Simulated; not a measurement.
**Run report: Si4H10O, geometry relaxation (part 2 of 2)**

Si4H10O; RKS PBE0-D4/def2-TZVP.

Trajectory as extended XYZ, continued:
```
15
Properties=species:S:1:pos:R:3:forces:R:3 step=6 energy=-33707.93439
H     0.1067    2.0262    0.6041    0.0043  -0.0133   0.0001
O    -0.3842    1.2223    0.4251   -0.0097   0.0050  -0.0026
Si    0.4477   -0.2180    0.5236    0.0048   0.0100   0.0045
Si   -1.0732   -1.9177    0.0069   -0.0024  -0.0017   0.0001
Si    1.3173   -0.5948    2.6734   -0.0005   0.0009  -0.0006
Si    2.2427   -0.3036   -0.9895    0.0010   0.0003   0.0001
H    -0.3516   -3.2171    0.0968    0.0015   0.0009   0.0000
H    -2.2089   -1.9342    0.9673    0.0001  -0.0005   0.0005
H    -1.6061   -1.7616   -1.3730   -0.0006   0.0003  -0.0006
H     2.2381    0.5095    3.0670   -0.0008  -0.0011  -0.0003
H     0.2366   -0.6850    3.6930    0.0009   0.0006  -0.0005
H     2.0860   -1.8697    2.6743    0.0004   0.0000  -0.0002
H     3.1607    0.8502   -0.7696    0.0012  -0.0018   0.0003
H     1.7738   -0.2623   -2.4015    0.0001   0.0018  -0.0008
H     3.0097   -1.5614   -0.7753   -0.0004  -0.0013   0.0001
15
Properties=species:S:1:pos:R:3:forces:R:3 step=7 energy=-33707.93447
H     0.1069    2.0245    0.6040    0.0015   0.0023   0.0007
O    -0.3864    1.2225    0.4235   -0.0020  -0.0019  -0.0006
Si    0.4468   -0.2171    0.5232   -0.0031  -0.0008  -0.0021
Si   -1.0727   -1.9188    0.0072    0.0028   0.0008   0.0007
Si    1.3167   -0.5925    2.6729    0.0005   0.0001   0.0014
Si    2.2426   -0.3040   -0.9891    0.0007  -0.0001  -0.0006
H    -0.3476   -3.2164    0.0945   -0.0002  -0.0003  -0.0003
H    -2.2066   -1.9389    0.9697    0.0005  -0.0002  -0.0001
H    -1.6084   -1.7623   -1.3716   -0.0002   0.0001   0.0005
H     2.2373    0.5121    3.0656    0.0003   0.0000  -0.0001
H     0.2365   -0.6823    3.6929   -0.0003   0.0001   0.0003
H     2.0858   -1.8673    2.6742   -0.0001   0.0006  -0.0006
H     3.1677    0.8428   -0.7624    0.0008  -0.0011   0.0005
H     1.7751   -0.2520   -2.4012    0.0001   0.0009   0.0003
H     3.0018   -1.5676   -0.7809   -0.0012  -0.0003  -0.0001
15
Properties=species:S:1:pos:R:3:forces:R:3 step=8 energy=-33707.93453
H     0.1029    2.0250    0.6001    0.0012   0.0073   0.0017
O    -0.3901    1.2224    0.4218   -0.0021  -0.0015  -0.0013
Si    0.4453   -0.2156    0.5228   -0.0011  -0.0077  -0.0038
Si   -1.0705   -1.9210    0.0076    0.0007   0.0008   0.0013
Si    1.3160   -0.5884    2.6725    0.0003  -0.0011  -0.0002
Si    2.2423   -0.3047   -0.9878    0.0034  -0.0001  -0.0019
H    -0.3409   -3.2166    0.0884    0.0004   0.0003   0.0001
H    -2.2006   -1.9479    0.9745    0.0006   0.0002  -0.0006
H    -1.6125   -1.7625   -1.3686    0.0007   0.0004   0.0007
H     2.2371    0.5167    3.0628    0.0001   0.0006   0.0011
H     0.2365   -0.6771    3.6933    0.0005  -0.0001   0.0007
H     2.0854   -1.8630    2.6742   -0.0006   0.0008   0.0003
H     3.1821    0.8276   -0.7475   -0.0031  -0.0040  -0.0011
H     1.7775   -0.2318   -2.4001    0.0016   0.0003   0.0040
H     2.9849   -1.5804   -0.7915   -0.0024   0.0036  -0.0010
15
Properties=species:S:1:pos:R:3:forces:R:3 step=9 energy=-33707.93453 accepted=F
H     0.1007    2.0253    0.6021   -0.0001   0.0024   0.0005
O    -0.3908    1.2226    0.4195    0.0003  -0.0017   0.0004
Si    0.4447   -0.2155    0.5218   -0.0021   0.0018   0.0015
Si   -1.0700   -1.9220    0.0082    0.0041   0.0038  -0.0014
Si    1.3151   -0.5865    2.6721    0.0031  -0.0007   0.0062
Si    2.2421   -0.3056   -0.9882    0.0049  -0.0014  -0.0030
H    -0.3372   -3.2159    0.0875   -0.0027  -0.0007  -0.0006
H    -2.1994   -1.9510    0.9758    0.0011  -0.0003  -0.0008
H    -1.6123   -1.7618   -1.3676   -0.0012  -0.0030   0.0005
H     2.2354    0.5187    3.0637    0.0011   0.0015  -0.0028
H     0.2370   -0.6758    3.6944   -0.0035  -0.0007  -0.0025
H     2.0852   -1.8607    2.6747    0.0004  -0.0003  -0.0014
H     3.1877    0.8208   -0.7436   -0.0028  -0.0019   0.0016
H     1.7787   -0.2241   -2.4004   -0.0011  -0.0010   0.0024
H     2.9783   -1.5856   -0.7972   -0.0014   0.0020  -0.0007
15
Properties=species:S:1:pos:R:3:forces:R:3 step=10 energy=-33707.93454
H     0.1015    2.0256    0.6028   -0.0003   0.0002   0.0002
O    -0.3899    1.2228    0.4204    0.0006  -0.0007   0.0003
Si    0.4453   -0.2155    0.5223    0.0014  -0.0007  -0.0011
Si   -1.0698   -1.9213    0.0077   -0.0017  -0.0001   0.0008
Si    1.3158   -0.5874    2.6724   -0.0017  -0.0001  -0.0008
Si    2.2424   -0.3056   -0.9881   -0.0004   0.0013   0.0000
H    -0.3397   -3.2166    0.0882    0.0006   0.0005   0.0003
H    -2.1996   -1.9484    0.9748   -0.0002  -0.0003   0.0001
H    -1.6122   -1.7630   -1.3683    0.0005   0.0004  -0.0002
H     2.2361    0.5182    3.0634   -0.0001  -0.0001   0.0000
H     0.2361   -0.6769    3.6930    0.0004  -0.0001   0.0006
H     2.0857   -1.8617    2.6743    0.0004   0.0004   0.0004
H     3.1841    0.8242   -0.7456    0.0006  -0.0007  -0.0004
H     1.7775   -0.2286   -2.4000    0.0004  -0.0001   0.0001
H     2.9822   -1.5830   -0.7948   -0.0005   0.0003  -0.0002
15
Properties=species:S:1:pos:R:3:forces:R:3 step=11 energy=-33707.93454 accepted=F
H     0.0992    2.0259    0.6058   -0.0012  -0.0052  -0.0008
O    -0.3904    1.2227    0.4201    0.0033   0.0022   0.0006
Si    0.4456   -0.2153    0.5215   -0.0049   0.0060   0.0040
Si   -1.0694   -1.9213    0.0081    0.0020  -0.0032  -0.0030
Si    1.3150   -0.5864    2.6723    0.0021   0.0013  -0.0034
Si    2.2427   -0.3059   -0.9888   -0.0010  -0.0030   0.0009
H    -0.3371   -3.2153    0.0883   -0.0005  -0.0014   0.0000
H    -2.1990   -1.9508    0.9755    0.0004   0.0020   0.0008
H    -1.6122   -1.7637   -1.3678   -0.0008   0.0001  -0.0005
H     2.2338    0.5209    3.0619   -0.0006  -0.0003   0.0024
H     0.2353   -0.6767    3.6929    0.0005   0.0004  -0.0007
H     2.0870   -1.8594    2.6751    0.0000  -0.0002   0.0006
H     3.1902    0.8181   -0.7426   -0.0001   0.0017   0.0004
H     1.7784   -0.2226   -2.4003   -0.0007   0.0012  -0.0016
H     2.9761   -1.5874   -0.7994    0.0014  -0.0016   0.0002
15
Properties=species:S:1:pos:R:3:forces:R:3 step=12 energy=-33707.93454
H     0.1008    2.0256    0.6046   -0.0002  -0.0010  -0.0001
O    -0.3900    1.2228    0.4205    0.0006  -0.0008   0.0000
Si    0.4453   -0.2154    0.5219    0.0004   0.0020  -0.0001
Si   -1.0696   -1.9215    0.0076    0.0000   0.0003   0.0006
Si    1.3154   -0.5868    2.6722    0.0005  -0.0005   0.0009
Si    2.2424   -0.3058   -0.9886    0.0002  -0.0002   0.0002
H    -0.3387   -3.2163    0.0885   -0.0001   0.0001   0.0000
H    -2.1991   -1.9488    0.9752   -0.0004  -0.0002  -0.0004
H    -1.6121   -1.7636   -1.3683    0.0000  -0.0001   0.0001
H     2.2345    0.5196    3.0635   -0.0003   0.0006  -0.0004
H     0.2357   -0.6771    3.6927   -0.0003  -0.0002  -0.0001
H     2.0868   -1.8601    2.6750   -0.0001  -0.0001  -0.0004
H     3.1869    0.8212   -0.7443    0.0001   0.0002   0.0001
H     1.7779   -0.2256   -2.4004   -0.0003   0.0002  -0.0002
H     2.9792   -1.5852   -0.7972    0.0000  -0.0005  -0.0001
```

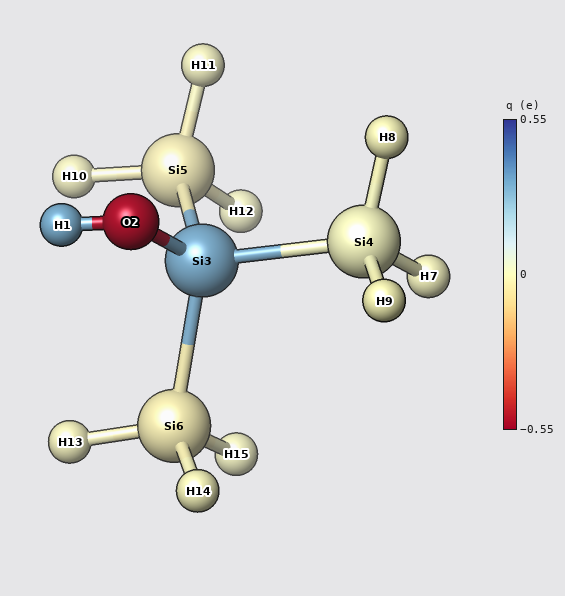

**Figure 1.** Mulliken charges, as the colour of each atom (ball-and-stick view, seen at a tilt; atoms are numbered from 1 in the order of the input; Mulliken charges depend strongly on the basis). By element: H −0.01 to +0.32, O −0.52 and Si −0.04 to +0.33 e.

This output came from the following input.

Input file:
```yaml
crystal:
  periodic: [false, false, false]
  atoms:
    - {symbol: H, position_ang: [0.127084, 2.019418, 0.684235]}
    - {symbol: O, position_ang: [-0.361453, 1.232892, 0.432362]}
    - {symbol: Si, position_ang: [0.455309, -0.228890, 0.514032]}
    - {symbol: Si, position_ang: [-1.082041, -1.916820, 0.002329]}
    - {symbol: Si, position_ang: [1.311685, -0.596009, 2.669327]}
    - {symbol: Si, position_ang: [2.243592, -0.305108, -1.006382]}
    - {symbol: H, position_ang: [-0.352065, -3.210082, 0.115349]}
    - {symbol: H, position_ang: [-2.220367, -1.919716, 0.958104]}
    - {symbol: H, position_ang: [-1.599092, -1.780901, -1.384740]}
    - {symbol: H, position_ang: [2.224142, 0.515669, 3.060483]}
    - {symbol: H, position_ang: [0.223030, -0.685269, 3.679733]}
    - {symbol: H, position_ang: [2.085006, -1.867380, 2.675442]}
    - {symbol: H, position_ang: [3.136268, 0.870645, -0.801147]}
    - {symbol: H, position_ang: [1.771790, -0.302081, -2.416162]}
    - {symbol: H, position_ang: [3.032451, -1.543545, -0.760356]}
basis:
  gaussian: {orbitals: def2-TZVP}
hamiltonian: {xc: pbe0, dispersion: d4}
relax: {f_tol: 0.005, max_steps: 200}
```

Launch command:
```bash
dft run in.yaml --threads 4 --pin off --events-out ev --progress --plain --max-ram 66560MiB --backend cuda --devices 0, --max-vram 37GiB
```

Results in brief:

| quantity | value |
| --- | --- |
| outcome | converged |
| total energy | −33707.9346 eV |
| mean-field energy | −33707.5695 eV |
| dispersion energy | −0.3651 eV |
| SCF solution under orbital rotations | stable |
| largest force (length of the vector) at the end | 0.002 eV/Å |
| dipole moment | 1.10 D |
| hardware | 4 CPU threads and a GPU, shared host |
| wall time | 18 s (CPU time 28 s) |
| peak memory | 1.5 GiB |

Hardware: one NVIDIA H100 GPU, with 4 threads of AMD EPYC 7R13. The machine and GPU were shared, and the program was a development build.
